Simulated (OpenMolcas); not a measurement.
# UHF/def2-TZVP run of NH (imidogen)

Aim: the vertical ionisation energy of NH (imidogen) at UHF/def2-TZVP, from 2 runs. 

The calculation is run with OpenMolcas 26.06.

8 further runs of the same task are left out: 8 set aside as unsound or not needed.

### Step 1. Starting point

The species is NH (2 atoms), meant as a triplet with charge 0. As SMILES, `[NH]`. Geometry: the measured bond length.

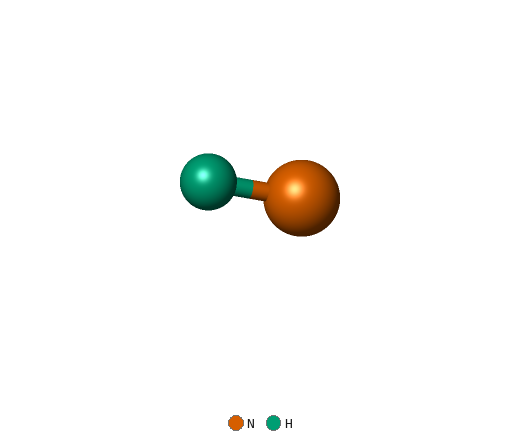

The structure, seen from a chosen angle (nitrogen orange, hydrogen teal).

### Step 2. Energy and forces at UHF/def2-TZVP

Input file job.inp:

```
* HN Hartree-Fock
&GATEWAY
BasLib
$CurrDir
Coord
2
angstrom
N        0.000000       0.000000       0.000000
H        0.000000       0.000000       1.036210
Basis
def2-TZVP
Group
NoSym
&SEWARD
&SCF
UHF
Spin
3
Thresholds
1e-06 0.001 0.001 0.01
PrOrbitals
0
&ALASKA
```

The basis set def2-TZVP is read from a file made from the Basis Set Exchange's data (not shown).

Started as:

```sh
$ export MOLCAS_MEM=1860
$ pymolcas job.inp > job.log
```

The program printed:

```text
--- Start Module: gateway ---
[...]
--- Stop Module: gateway /rc=_RC_ALL_IS_WELL_ ---
[...]
      Basis functions           37
[...]
--- Start Module: scf ---
[...]
       Convergence after  12 Iterations
[...]
::    Total SCF energy                                -54.9828317675
[...]
      Total spin, S                                     1.0053642471
[...]
      Total electronic charge=    8.000000
      Total            charge=   -0.000000
[...]
      Dipole Moment (debye):
      Origin of the operator (angstrom)=    0.0000    0.0000    0.0696
                   X= -1.5560E-16               Y=  3.8796E-16               Z=  1.6885E+00           Total=  1.6885E+00
      Quadrupole Moment (debye*angstrom):
[...]
--- Stop Module: scf /rc=_RC_ALL_IS_WELL_ ---
--- Start Module: alaska ---
[...]
 *              Molecular gradients               *
 **************************************************
  Irreducible representation: a
 ------------------------------------------------------------------------------------------
                              X                       Y                       Z
 ------------------------------------------------------------------------------------------
  N1                1.95684123914218E-16   -2.31176090905882E-16   -1.12436879236224E-02
  H2               -1.95684123914218E-16    2.31176090905882E-16    1.12436879236189E-02
 ------------------------------------------------------------------------------------------
--- Stop Module: alaska /rc=_RC_ALL_IS_WELL_ ---
[...]
```

Wall time 1.8 s (1 thread of Arm Neoverse V2, shared host); peak memory 0.37 GiB.

### Step 3. The doublet cation at the same level

Input file job.input:

```
&GATEWAY
 BASLIB = $CurrDir
 COORD
 2
 angstrom
 N        0.000000       0.000000       0.000000
 H        0.000000       0.000000       1.036210
 BASIS = def2-TZVP
 GROUP = NoSym

&SEWARD

&SCF
 UHF
 CHARGE = 1
 SPIN = 2
 THRESHOLDS = 1e-06 0.001 0.001 0.01
 PRORBITALS = 0

&ALASKA
```

The basis set def2-TZVP is read from a file made from the Basis Set Exchange's data (not shown).

Started as:

```sh
$ export MOLCAS_MEM=1860
$ pymolcas job.input > job.log
```

The program printed:

```text
--- Start Module: gateway ---
[...]
--- Stop Module: gateway /rc=_RC_ALL_IS_WELL_ ---
[...]
      Basis functions           37
[...]
--- Start Module: scf ---
[...]
       Convergence after  17 Iterations
[...]
::    Total SCF energy                                -54.5107826015
[...]
      Total spin, S                                     0.5032701591
[...]
      Total electronic charge=    7.000000
      Total            charge=    1.000000
[...]
      Dipole Moment (debye):
      Origin of the operator (angstrom)=    0.0000    0.0000    0.0696
                   X= -2.2857E-16               Y= -2.4128E-15               Z=  2.0856E+00           Total=  2.0856E+00
      Center of Charge (angstrom)
[...]
--- Stop Module: scf /rc=_RC_ALL_IS_WELL_ ---
--- Start Module: alaska ---
[...]
 *              Molecular gradients               *
 **************************************************
  Irreducible representation: a
 ------------------------------------------------------------------------------------------
                              X                       Y                       Z
 ------------------------------------------------------------------------------------------
  N1                9.02985316905429E-17    2.37216648201650E-16    1.15696173424535E-02
  H2               -9.02985316905429E-17   -2.37216648201648E-16   -1.15696173424544E-02
 ------------------------------------------------------------------------------------------
--- Stop Module: alaska /rc=_RC_ALL_IS_WELL_ ---
[...]
```

It took 1.9 s on 1 thread of Arm Neoverse V2, shared host; peak memory 0.37 GiB.

### Step 4. Outcome

Level: UHF/def2-TZVP.

| quantity | value |
| --- | --- |
| triplet NH: total energy | -54.98283 Eh |
| triplet NH: dipole moment | 1.69 D |
| triplet NH: HOMO energy (highest over α and β) | -13.80 eV |
| triplet NH: LUMO energy (lowest over α and β) | 3.28 eV |
| triplet NH: ⟨S²⟩ | 2.016 |
| triplet NH: largest force on an atom | 0.578 eV/Å |
| doublet cation: total energy | -54.51078 Eh |
| doublet cation: HOMO energy (highest over α and β) | -27.43 eV |
| doublet cation: LUMO energy (lowest over α and β) | -11.16 eV |
| doublet cation: ⟨S²⟩ | 0.757 |
| doublet cation: largest force on an atom | 0.595 eV/Å |
| vertical ionisation energy (to the doublet cation) | 12.845 eV |

**Reading.** The vertical ionisation energy comes to 12.85 eV (1239 kJ/mol). The largest force (triplet NH) is 0.58 eV/Å: the shape isn't a stationary point for this species at this level.
